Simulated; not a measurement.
# Sb: one candidate structure, part 2 of 2

Aim: relax Sb from this start, black phosphorus type (Cmce, No. 64), and see where it ends.

DFT PBE, scalar-relativistic, plane waves, PAW. Earlier steps stand in the parts before.

### 4 The relaxation (candidate A)

The input, input.yaml:

```yaml
crystal:
  lattice:
    - [2.1865932084, -6.2397963694, 0.0]
    - [2.1865932084, 6.2397963694, 0.0]
    - [0.0, 0.0, 4.767122477]
  atoms:
    - { symbol: Sb, position: [0.1140355186, 0.8859644814, 0.9557294494] }
    - { symbol: Sb, position: [0.6140355186, 0.3859644814, 0.5442705506] }
    - { symbol: Sb, position: [0.8859644814, 0.1140355186, 0.0442705506] }
    - { symbol: Sb, position: [0.3859644814, 0.6140355186, 0.4557294494] }
basis:
  ecutwfc: 420
kpoints:
  mp_grid: { grid: [10, 10, 8] }
hamiltonian:
  xc: pbe
scf:
  occupations: { method: gaussian, width: 0.01 }
output:
  forces: true
  stress: true
  eigenvalues: true
relax:
  adjacent_minimum: "off"
  f_tol: 0.01
  max_steps: 80
  cell: { stress_tol: 0.05 }
```

Standard output:

```text
Warning: RAYON_NUM_THREADS=1 ignored (pool sized by the plan → 1); use --threads N
Engine: dft, x86_64-unknown-linux-gnu
Pseudopotentials: kind: paw
Pseudopotential: Sb, paw, valence charge 15, recommended cutoff 420 eV (normal), Sb.paw
Functional definition: PBE
  parameter kappa = 0.804
  parameter beta = 0.06672455060314922
  exchange = pbe_x(kappa = kappa, mu = beta*pi^2/3)
  correlation = pbe_c(beta = beta)
Crystal: 4 atoms, lattice volume = 130.084 Å³
Basis set: ecut = 420 eV, 2541 PW (Γ), exchange–correlation on 90×90×64 points (8 copies of the dense FFT grid, shifted against one another)
Bands: 36, of which v1, the nominal top of the filled ones, is band 30 counted from 1 (29 counted from 0)
Symmetry: 8 space group operations
Space group: Cmce (ITA 64), of the structure as read, at distance tolerance 5.1e-5 Å
k-points: 155 of 800
Non-local potential: Sb, projectors of the file, l = 0: 2, l = 1: 2, l = 2: 2, l = 3: 2
PAW form: soft (Blöchl's): semilocal exchange-correlation on the pseudo side does not see the compensation charge
PAW one-centre angular grid: Sb, 590 points (default); XC on 64 Gauss nodes
Initial density: superposition of atomic densities (neutral atoms: chi_scale 0, normalization atom), corrected by the library's trained network
Initial wavefunctions: pseudopotential atomic-orbital guess
Functional: x = pbe(κ = 0.804, μ = 0.2195149727645171), c = pbe(β = 0.06672455060314922)
SCF iter   1: F=—  HF=-25937.776127 eV  |F-HF|=—  |Δ(HF+E_count)|=         —  Δρ=1.18e-3  dr2=1.13e-3  ethr=1.77e-3  ⟨swp⟩=8.4  Hψ=24549  notcnv=0
preconditioner: auto → Resta (q_TF=auto, 2.398 Å⁻¹)  ε∞=4.7  [insulator: Δε(μ)=0.016 eV  Ē_g=7.580 eV  σ=0.010 eV  W_gap=0.56  n_scr=26 (ndim 8)  ℏωp=14.6 eV  f_vac=0.000  D(μ)=1.33/eV (n_scr^D=4)  ε∞_Penn≈4.7]
SCF iter   2: F=—  HF=-25937.774377 eV  |F-HF|=—  |Δ(HF+E_count)|=   1.75e-3  Δρ=7.34e-4  dr2=6.06e-4  ethr=1.88e-6  ⟨swp⟩=2.6  Hψ=12490  notcnv=0  defer=243
SCF iter   3: F=—  HF=-25937.774685 eV  |F-HF|=—  |Δ(HF+E_count)|=   3.09e-4  Δρ=3.44e-4  dr2=1.44e-4  ethr=1.01e-6  ⟨swp⟩=3.0  Hψ=10588  notcnv=0  defer=243
SCF iter   4: F=—  HF=-25937.774813 eV  |F-HF|=—  |Δ(HF+E_count)|=   1.28e-4  Δρ=1.13e-4  dr2=1.19e-5  ethr=2.40e-7  ⟨swp⟩=3.0  Hψ=10448  notcnv=0  defer=243
SCF iter   5: F=—  HF=-25937.774823 eV  |F-HF|=—  |Δ(HF+E_count)|=   9.32e-6  Δρ=4.49e-5  dr2=1.97e-6  ethr=1.98e-8  ⟨swp⟩=2.0  Hψ=9663  notcnv=0  defer=243
SCF iter   6: F=—  HF=-25937.774822 eV  |F-HF|=—  |Δ(HF+E_count)|=   8.80e-7  Δρ=1.07e-5  dr2=1.15e-7  ethr=3.29e-9  ⟨swp⟩=2.0  Hψ=9988  notcnv=0  defer=243
SCF iter   7: F=-25937.774822 eV  HF=-25937.774822 eV  |F-HF|=7.84e-9  |Δ(HF+E_count)|=   5.54e-8  Δρ=2.74e-6  dr2=8.07e-9  ethr=1.67e-10  ⟨swp⟩=8.6  Hψ=20494  notcnv=0
SCF 1 converged in 7 iterations: F = -25937.774822 eV  dr2 = 8.07e-9
relax step   1: F+E_penalty+E_count = -25937.77482170 eV  Δ(F+E_penalty+E_count) = +0.000e0 eV  max|allowed force component| = 7.983e-2 eV/Å  Δτ_max = 0.0000 Å  P = +0.118 GPa  Ω = 130.084 Å³  (7 SCF iters, dr2 threshold 1.00e-7 eV, accepted)
Crystal: 4 atoms, lattice volume = 129.718 Å³
Basis set: ecut = 420 eV, 2523 PW (Γ), exchange–correlation on 90×90×64 points (8 copies of the dense FFT grid, shifted against one another)
Initial density: handed on by an earlier stage of this run
Initial wavefunctions: those handed on with the density
iter 1 solved again at ethr=7.87e-7 eV; its pass at ethr=3.10e-3 eV (dr2=4.72e-4 eV) is discarded
SCF iter   1: F=—  HF=-25937.776059 eV  |F-HF|=—  |Δ(HF+E_count)|=         —  Δρ=8.38e-4  dr2=4.96e-4  ethr=7.87e-7  ⟨swp⟩=3.0  Hψ=30658  notcnv=0
preconditioner: auto → Resta (q_TF=auto, 2.399 Å⁻¹)  ε∞=4.7  [insulator: Δε(μ)=0.017 eV  Ē_g=7.557 eV  σ=0.010 eV  W_gap=0.75  n_scr=26 (ndim 8)  ℏωp=14.6 eV  f_vac=0.000  D(μ)=0.66/eV (n_scr^D=0)  ε∞_Penn≈4.7]
SCF iter   2: F=—  HF=-25937.776049 eV  |F-HF|=—  |Δ(HF+E_count)|=   9.90e-6  Δρ=4.80e-4  dr2=1.74e-4  ethr=7.87e-7  ⟨swp⟩=1.0  Hψ=5580  notcnv=0
SCF iter   3: F=—  HF=-25937.776065 eV  |F-HF|=—  |Δ(HF+E_count)|=   1.63e-5  Δρ=4.54e-5  dr2=3.34e-6  ethr=2.91e-7  ⟨swp⟩=2.0  Hψ=6697  notcnv=0
SCF iter   4: F=-25937.776066 eV  HF=-25937.776066 eV  |F-HF|=2.24e-7  |Δ(HF+E_count)|=   4.17e-7  Δρ=1.90e-5  dr2=3.75e-7  ethr=6.67e-10  ⟨swp⟩=7.0  Hψ=26221  notcnv=0
SCF 2 converged in 4 iterations: F = -25937.776066 eV  dr2 = 3.75e-7
relax step   2: F+E_penalty+E_count = -25937.77606579 eV  Δ(F+E_penalty+E_count) = -1.244e-3 eV  max|allowed force component| = 7.606e-2 eV/Å  Δτ_max = 0.0201 Å  P = -0.142 GPa  Ω = 129.718 Å³  energy of the carried Pulay correction = +6.965e-5 eV  (4 SCF iters, dr2 threshold 4.00e-7 eV, accepted)
Crystal: 4 atoms, lattice volume = 129.983 Å³
Basis set: ecut = 420 eV, 2527 PW (Γ), exchange–correlation on 90×90×64 points (8 copies of the dense FFT grid, shifted against one another)
iter 1 solved again at ethr=1.53e-7 eV; its pass at ethr=3.10e-3 eV (dr2=9.17e-5 eV) is discarded
SCF iter   1: F=—  HF=-25937.777406 eV  |F-HF|=—  |Δ(HF+E_count)|=         —  Δρ=3.86e-4  dr2=1.09e-4  ethr=1.53e-7  ⟨swp⟩=3.0  Hψ=30360  notcnv=0
preconditioner: auto → Resta (q_TF=auto, 2.398 Å⁻¹)  ε∞=4.7  [insulator: Δε(μ)=0.014 eV  Ē_g=7.567 eV  σ=0.010 eV  W_gap=0.66  n_scr=26 (ndim 8)  ℏωp=14.6 eV  f_vac=0.000  D(μ)=1.08/eV (n_scr^D=2)  ε∞_Penn≈4.7]
SCF iter   2: F=—  HF=-25937.777408 eV  |F-HF|=—  |Δ(HF+E_count)|=   2.03e-6  Δρ=2.19e-4  dr2=3.66e-5  ethr=1.53e-7  ⟨swp⟩=1.0  Hψ=5580  notcnv=0
SCF iter   3: F=—  HF=-25937.777405 eV  |F-HF|=—  |Δ(HF+E_count)|=   2.78e-6  Δρ=2.10e-5  dr2=6.92e-7  ethr=6.11e-8  ⟨swp⟩=2.0  Hψ=7075  notcnv=0
SCF iter   4: F=-25937.777405 eV  HF=-25937.777405 eV  |F-HF|=3.71e-8  |Δ(HF+E_count)|=   4.12e-8  Δρ=7.95e-6  dr2=6.34e-8  ethr=6.67e-10  ⟨swp⟩=6.8  Hψ=21858  notcnv=0
SCF 3 converged in 4 iterations: F = -25937.777405 eV  dr2 = 6.34e-8
relax step   3: F+E_penalty+E_count = -25937.77740513 eV  Δ(F+E_penalty+E_count) = -1.339e-3 eV  max|allowed force component| = 1.526e-2 eV/Å  Δτ_max = 0.0092 Å  P = -0.003 GPa  Ω = 129.983 Å³  energy of the carried Pulay correction = +1.919e-5 eV  (4 SCF iters, dr2 threshold 4.00e-7 eV, accepted)
Crystal: 4 atoms, lattice volume = 130.579 Å³
Basis set: ecut = 420 eV, 2531 PW (Γ), exchange–correlation on 90×90×64 points (8 copies of the dense FFT grid, shifted against one another)
iter 1 solved again at ethr=1.69e-7 eV; its pass at ethr=3.10e-3 eV (dr2=1.01e-4 eV) is discarded
SCF iter   1: F=—  HF=-25937.777730 eV  |F-HF|=—  |Δ(HF+E_count)|=         —  Δρ=2.94e-4  dr2=9.33e-5  ethr=1.69e-7  ⟨swp⟩=3.0  Hψ=30727  notcnv=0
preconditioner: auto → Resta (q_TF=auto, 2.397 Å⁻¹)  ε∞=4.7  [insulator: Δε(μ)=0.011 eV  Ē_g=7.558 eV  σ=0.010 eV  W_gap=0.52  n_scr=26 (ndim 8)  ℏωp=14.5 eV  f_vac=0.000  D(μ)=1.44/eV (n_scr^D=4)  ε∞_Penn≈4.7]
SCF iter   2: F=—  HF=-25937.777729 eV  |F-HF|=—  |Δ(HF+E_count)|=   5.94e-7  Δρ=1.72e-4  dr2=3.04e-5  ethr=1.55e-7  ⟨swp⟩=1.0  Hψ=5583  notcnv=0
SCF iter   3: F=—  HF=-25937.777727 eV  |F-HF|=—  |Δ(HF+E_count)|=   2.62e-6  Δρ=2.86e-5  dr2=1.30e-6  ethr=5.07e-8  ⟨swp⟩=2.0  Hψ=6477  notcnv=0
SCF iter   4: F=—  HF=-25937.777725 eV  |F-HF|=—  |Δ(HF+E_count)|=   1.29e-6  Δρ=8.76e-6  dr2=8.79e-8  ethr=2.17e-9  ⟨swp⟩=2.0  Hψ=10225  notcnv=0
SCF iter   5: F=-25937.777725 eV  HF=-25937.777725 eV  |F-HF|=2.07e-9  |Δ(HF+E_count)|=   5.29e-8  Δρ=1.68e-6  dr2=3.44e-9  ethr=2.43e-11  ⟨swp⟩=5.3  Hψ=19092  notcnv=0
SCF 4 converged in 5 iterations: F = -25937.777725 eV  dr2 = 3.44e-9
relax step   4: F+E_penalty+E_count = -25937.77772543 eV  Δ(F+E_penalty+E_count) = -3.203e-4 eV  max|allowed force component| = 5.685e-3 eV/Å  Δτ_max = 0.0061 Å  P = -0.019 GPa  Ω = 130.579 Å³  energy of the carried Pulay correction = -9.384e-5 eV  (5 SCF iters, dr2 threshold 1.46e-8 eV, accepted)
Basis set: ecut = 420 eV, 2531 PW (Γ), exchange–correlation on 90×90×72 points (8 copies of the dense FFT grid, shifted against one another)
Initial wavefunctions: pseudopotential atomic-orbital guess (no wavefunctions were taken with the density)
iter 1 solved again at ethr=2.99e-7 eV; its pass at ethr=3.10e-3 eV (dr2=1.79e-4 eV) is discarded
SCF iter   1: F=—  HF=-25937.777818 eV  |F-HF|=—  |Δ(HF+E_count)|=         —  Δρ=1.02e-5  dr2=2.03e-8  ethr=2.99e-7  ⟨swp⟩=3.0  Hψ=38223  notcnv=0
eigensolver tolerance schedule: the retry pair's looser diagonalisation over-reported the residual by 8832.15 of it (diagonalisation noise at 5.72 of the residual, at the tolerance the schedule requests for it); recorded, not acted on — ethr = c·dr2/N_el stays at c = 1.0e-1
preconditioner: auto → Resta (q_TF=auto, 2.397 Å⁻¹)  ε∞=4.7  [insulator: Δε(μ)=0.011 eV  Ē_g=7.557 eV  σ=0.010 eV  W_gap=0.51  n_scr=26 (ndim 8)  ℏωp=14.5 eV  f_vac=0.000  D(μ)=1.47/eV (n_scr^D=4)  ε∞_Penn≈4.7]
SCF iter   2: F=—  HF=-25937.777813 eV  |F-HF|=—  |Δ(HF+E_count)|=   5.38e-6  Δρ=5.18e-6  dr2=5.11e-9  ethr=3.38e-11  ⟨swp⟩=3.4  Hψ=11848  notcnv=0
SCF iter   3: F=—  HF=-25937.777813 eV  |F-HF|=—  |Δ(HF+E_count)|=   2.42e-8  Δρ=1.03e-6  dr2=4.51e-10  ethr=8.52e-12  ⟨swp⟩=2.0  Hψ=7132  notcnv=0
SCF iter   4: F=—  HF=-25937.777813 eV  |F-HF|=—  |Δ(HF+E_count)|=  9.28e-10  Δρ=1.88e-7  dr2=4.93e-11  ethr=1.00e-12  ⟨swp⟩=2.0  Hψ=7161  notcnv=0
SCF iter   5: F=-25937.777813 eV  HF=-25937.777813 eV  |F-HF|=1.46e-11  |Δ(HF+E_count)|=  5.46e-11  Δρ=6.39e-8  dr2=4.88e-12  ethr=1.00e-12  ⟨swp⟩=4.3  Hψ=17426  notcnv=0
SCF 5 converged in 5 iterations: F = -25937.777813 eV  dr2 = 4.88e-12
relax step   5: F+E_penalty+E_count = -25937.77781300 eV  Δ(F+E_penalty+E_count) = -8.757e-5 eV  max|allowed force component| = 5.694e-3 eV/Å  Δτ_max = 0.0000 Å  P = -0.019 GPa  Ω = 130.579 Å³  stress off target by 4.12e-2 GPa  SCF on the basis re-selected at this cell (its energy is not comparable with the rows above)  (5 SCF iters)
basis re-selected at this cell: Δ(F+E_penalty+E_count) = -8.757e-5 eV, ΔP = -0.001 GPa vs the last step (what re-selecting the basis moved, of the pressure what is left beyond the Pulay correction that the steps carried, after the strain that the cell walked since its last selection, with what the two solves' SCF thresholds leave and, on support functions, any second-order correction that the steps lacked; it is no measure of the basis error at this ecutwfc). The dense FFT grid was sized anew with the basis: this SCF ran on 45×45×36 points, the steps before it on 45×45×32, so part of this shift can come from that change (see relax.cell in the input reference). This SCF's stress stands 4.12e-2 GPa from its target on what of the cell is left free (relax.cell.stress_tol is 5.00e-2 GPa) and its largest allowed force component is 5.69e-3 eV/Å (relax.f_tol is 1.00e-2 eV/Å): within both
SCF converged after 5 iterations
Free energy (F): -25937.777813 eV
Harris-Foulkes:  -25937.777813 eV  (|F-HF|=1.46e-11)
Internal energy: -25937.777739 eV  (E = F + TS)
E sigma→0 (E₀):  -25937.777776 eV
Entropy (-TS):   -0.000074 eV (-0.018 meV/atom)
Fermi energy:    8.638680 eV
--- Per-component energies (eV) ---
  E_band       = -736.866895
  E_kinetic    = 825.310395
  E_local      = -6694.537084  (includes V_loc(G=0)·N_el)
  E_nonlocal   = 1448.126910
  E_hartree    = 3021.939343
  E_xc         = -552.381728
  E_vxc        = -383.033705  (∫ρ·V_xc dr)
  E_paw        = -18300.724075  (= ΣΔE_a)
  E_vpaw       = -1976.612107  (= ΣTr[D̂ρ^β])
  E_aug_tail   = -0.000006  (compensation charges beyond the density's cutoff)
  E_ewald      = -5685.511493
  E_smearing   = -0.000074  (= −TS)
  E_closure    = 0.000000  (closes the sum)
  Σ components = -25937.777813   (vs F -25937.777813, Δ=0.00e0)
--- Forces (eV/Å), atoms counted from 1 ---
  atom   1  Sb    -0.00000000    -0.00172011    -0.00569384
  atom   2  Sb     0.00000000    -0.00172011     0.00569384
  atom   3  Sb     0.00000000     0.00172011     0.00569384
  atom   4  Sb    -0.00000000     0.00172011    -0.00569384
  max |Σ_I F_I| component: 1.73e-18 eV/Å
--- Stress (GPa, compression-positive) ---
       -0.041160       0.000000       0.000000
        0.000000      -0.005417       0.000000
        0.000000       0.000000      -0.011099
  P = ⅓ Tr σ = -0.0192 GPa (-0.192 kbar)
--- Band table (eV; the first three rows and the last of 155) ---
  k-point 0: bands = ["-20.3979", "-20.3968", "-20.3789", "-20.3248", "-20.3208", "-20.2963", "-20.2962", "-20.2944", "-20.2559", "-20.2536", "-20.2387", "-20.2359", "-20.2337", "-20.2191", "-20.2108", "-20.2077", "-20.1924", "-20.1579", "-20.1538", "-20.1331", "-3.3326", "-1.0658", "1.0957", "3.3982", "3.8561", "5.3404", "6.0839", "6.8183", "7.1314", "8.0989", "10.6798", "11.0237", "11.0525", "11.8009", "12.6933", "12.7468"]
  k-point 1: bands = ["-20.3949", "-20.3938", "-20.3766", "-20.3244", "-20.3200", "-20.3011", "-20.2952", "-20.2923", "-20.2627", "-20.2469", "-20.2448", "-20.2309", "-20.2307", "-20.2195", "-20.2120", "-20.2065", "-20.1928", "-20.1608", "-20.1570", "-20.1356", "-3.2476", "-1.0627", "0.8922", "3.0898", "3.9689", "5.6224", "6.1775", "6.8963", "7.3716", "7.8046", "10.7064", "10.8727", "11.2897", "11.3649", "12.2029", "12.6841"]
  k-point 2: bands = ["-20.3870", "-20.3865", "-20.3699", "-20.3249", "-20.3179", "-20.3104", "-20.2923", "-20.2875", "-20.2704", "-20.2530", "-20.2395", "-20.2272", "-20.2263", "-20.2192", "-20.2155", "-20.2035", "-20.1915", "-20.1682", "-20.1651", "-20.1428", "-2.9966", "-1.1553", "0.5821", "2.4221", "4.2575", "6.1585", "6.4459", "7.0996", "7.2648", "7.9185", "10.2131", "10.5365", "10.6082", "11.2599", "11.7943", "12.9832"]
  k-point 154: bands = ["-20.3750", "-20.3750", "-20.3469", "-20.3469", "-20.3148", "-20.3148", "-20.2866", "-20.2866", "-20.2703", "-20.2703", "-20.2254", "-20.2254", "-20.2232", "-20.2232", "-20.2092", "-20.2092", "-20.1782", "-20.1782", "-20.1696", "-20.1696", "-1.8872", "-1.8872", "0.3720", "0.3720", "7.0517", "7.0517", "7.3639", "7.3639", "7.9399", "7.9399", "9.7896", "9.7896", "10.1001", "10.1001", "10.3459", "10.3459"]
--- Relaxed structure (4 steps of the walk, 4 accepted, 1 SCFs on fresh bases) ---
  F+E_penalty+E_count = -25937.77781300 eV   max|allowed force component| = 5.694e-3 eV/Å   (the final SCF, on the basis selected at the relaxed cell)
  cell:  # Å, volume = 130.5787 Å³
    - [2.173619414249081, -6.233494736960572, -5.923191004383521e-19]
    - [2.173619414249081, 6.233494736960572, -5.92319100438333e-19]
    - [-1.2913502550033997e-18, 7.247950429231601e-33, 4.818670318769815]
  atoms:
    - { symbol: Sb, position: [0.11469091368182666, 0.8853090863181734, 0.953754309169098] }
    - { symbol: Sb, position: [0.6146909136818266, 0.3853090863181734, 0.546245690830902] }
    - { symbol: Sb, position: [0.8853090863181734, 0.11469091368182666, 0.046245690830902] }
    - { symbol: Sb, position: [0.3853090863181734, 0.6146909136818266, 0.4537543091690978] }
```

Wall time 2.8 min (1 thread of an x86-64 CPU, shared host); peak memory 0.88 GiB.

The steps of the relaxation:

| step | E - E(step 1) (eV/cell) | largest force component (eV/Å) | pressure (GPa) | volume (Å³) |
| --- | --- | --- | --- | --- |
| 1 | 0.0000 | 0.0798 | 0.12 | 130.08 |
| 2 | -0.0012 | 0.0761 | -0.14 | 129.72 |
| 3 | -0.0026 | 0.0153 | 0.00 | 129.98 |
| 4 | -0.0029 | 0.0057 | -0.02 | 130.58 |
| 5 | -0.0030 | 0.0057 | -0.02 | 130.58 |

Step 1 is the start. Step 5 repeats the geometry before it on a plane-wave basis chosen anew for that cell, so its energy need not be comparable with the rows above.

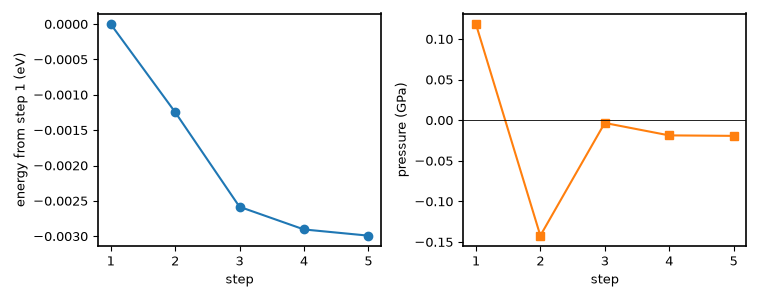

Energy and pressure along the relaxation.

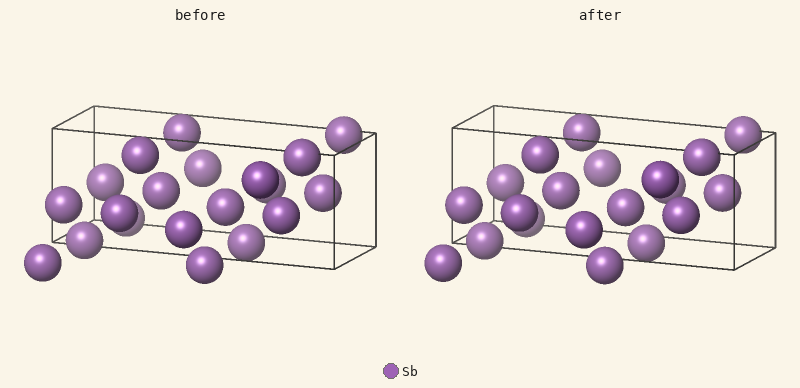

The structure before (left) and after (right) the relaxation, drawn at the same scale.

Lengths and angles in the start's conventional setting:

|  | before | after | change |
| --- | --- | --- | --- |
| a (Å) | 4.373 | 4.347 | -0.6 % |
| b (Å) | 12.480 | 12.467 | -0.1 % |
| c (Å) | 4.767 | 4.819 | +1.1 % |
| volume (Å³/atom) | 32.52 | 32.64 | +0.4 % |
| shortest distance (Å) | 2.877 | 2.894 | +0.6 % |
| space group (0.01 Å) | Cmce | Cmce | same |

The run keeps the 8 symmetry operations of the start, so it could not have lowered the symmetry.

### 5 Second relaxation, mesh chosen anew (candidate A)

The input, input.yaml:

```yaml
crystal:
  lattice:
    - [2.1736194142, -6.233494737, 0.0]
    - [2.1736194142, 6.233494737, 0.0]
    - [0.0, 0.0, 4.8186703188]
  atoms:
    - { symbol: Sb, position: [0.1146909137, 0.8853090863, 0.9537543092] }
    - { symbol: Sb, position: [0.6146909137, 0.3853090863, 0.5462456908] }
    - { symbol: Sb, position: [0.8853090863, 0.1146909137, 0.0462456908] }
    - { symbol: Sb, position: [0.3853090863, 0.6146909137, 0.4537543092] }
basis:
  ecutwfc: 420
kpoints:
  mp_grid: { grid: [12, 12, 10] }
hamiltonian:
  xc: pbe
scf:
  occupations: { method: gaussian, width: 0.1 }
output:
  forces: true
  stress: true
  eigenvalues: true
relax:
  adjacent_minimum: "off"
  f_tol: 0.01
  max_steps: 80
  cell: { stress_tol: 0.05 }
```

Standard output, cut to the lines that bear on the results:

```text
Warning: RAYON_NUM_THREADS=1 ignored (pool sized by the plan → 1); use --threads N
[...]
Pseudopotentials: kind: paw
Pseudopotential: Sb, paw, valence charge 15, recommended cutoff 420 eV (normal), Sb.paw
Functional definition: PBE
[...]
Crystal: 4 atoms, lattice volume = 130.579 Å³
Basis set: ecut = 420 eV, 2531 PW (Γ), exchange–correlation on 90×90×72 points (8 copies of the dense FFT grid, shifted against one another)
Bands: 36, of which v1, the nominal top of the filled ones, is band 30 counted from 1 (29 counted from 0)
Symmetry: 8 space group operations
Space group: Cmce (ITA 64), of the structure as read, at distance tolerance 5.1e-5 Å
k-points: 258 of 1440
[...]
SCF iter   1: F=—  HF=-25937.777020 eV  |F-HF|=—  |Δ(HF+E_count)|=         —  Δρ=1.19e-3  dr2=1.23e-3  ethr=1.77e-3  ⟨swp⟩=7.7  Hψ=39418  notcnv=0
[...]
       -0.038355       0.000000       0.000000
        0.000000       0.020224       0.000000
        0.000000       0.000000      -0.006297
  P = ⅓ Tr σ = -0.0081 GPa (-0.081 kbar)
--- Band table (eV; the first three rows and the last of 258) ---
[...]
--- Relaxed structure (3 steps of the walk, 3 accepted, 1 SCFs on fresh bases) ---
  F+E_penalty+E_count = -25937.77603590 eV   max|allowed force component| = 3.745e-3 eV/Å   (the final SCF, on the basis selected at the relaxed cell)
  cell:  # Å, volume = 130.8470 Å³
    - [2.172980265105314, -6.21884853461394, -1.0866810365569813e-33]
    - [2.172980265105314, 6.21884853461394, 9.650031687521453e-35]
    - [-1.0975597689751608e-33, 4.57316570406317e-34, 4.841368882315249]
  atoms:
    - { symbol: Sb, position: [0.1148014535294834, 0.8851985464705165, 0.9527389824263436] }
    - { symbol: Sb, position: [0.6148014535294833, 0.38519854647051655, 0.5472610175736562] }
    - { symbol: Sb, position: [0.8851985464705165, 0.1148014535294834, 0.04726101757365632] }
    - { symbol: Sb, position: [0.38519854647051655, 0.6148014535294833, 0.4527389824263437] }
```

Run time: 4.1 min. Hardware: 1 thread of an x86-64 CPU, shared host; peak memory 1.2 GiB.

Step by step:

```
step  energy from step 1 (eV/cell)  largest force component (eV/Å)  pressure (GPa)  volume (Å³)
   1                        0.0000                          0.0087            0.00       130.58
   2                       -0.0002                          0.0074            0.03       130.71
   3                       -0.0003                          0.0037           -0.01       130.85
   4                       -0.0003                          0.0037           -0.01       130.85
```

Step 1 is the start. Step 4 repeats the geometry before it on a plane-wave basis chosen anew for that cell, so its energy need not be comparable with the rows above.

Lengths and angles in the start's conventional setting:

|  | before | after | change |
| --- | --- | --- | --- |
| a (Å) | 4.347 | 4.346 | 0.0 % |
| b (Å) | 12.467 | 12.438 | -0.2 % |
| c (Å) | 4.819 | 4.841 | +0.5 % |
| volume (Å³/atom) | 32.64 | 32.71 | +0.2 % |
| shortest distance (Å) | 2.894 | 2.892 | -0.1 % |
| space group (0.01 Å) | Cmce | Cmce | same |

The run keeps the 8 symmetry operations of the start, so it could not have lowered the symmetry.

### 6 What came out

What follows sums up all 2 parts.

Rows marked E are candidates relaxed earlier by the same steps.

| candidate | start | space group at the end | atoms | volume (Å³/atom) | energy above the lowest (meV/atom) | gap on the mesh (eV) |
| --- | --- | --- | --- | --- | --- | --- |
| A | black phosphorus type (Cmce, No. 64) | Cmce | 4 | 32.71 | 0.0 | 0.00 |
| E1 | iodine type (Cmce, No. 64) | Fmmm | 2 | 27.23 | 190.8 | 0.00 |

What this shows: A (Cmce) is lowest, 191 meV/atom under E1. Other structures, not tried here, may lie lower. These runs have no spin-orbit coupling; with Sb it would split and shift bands.
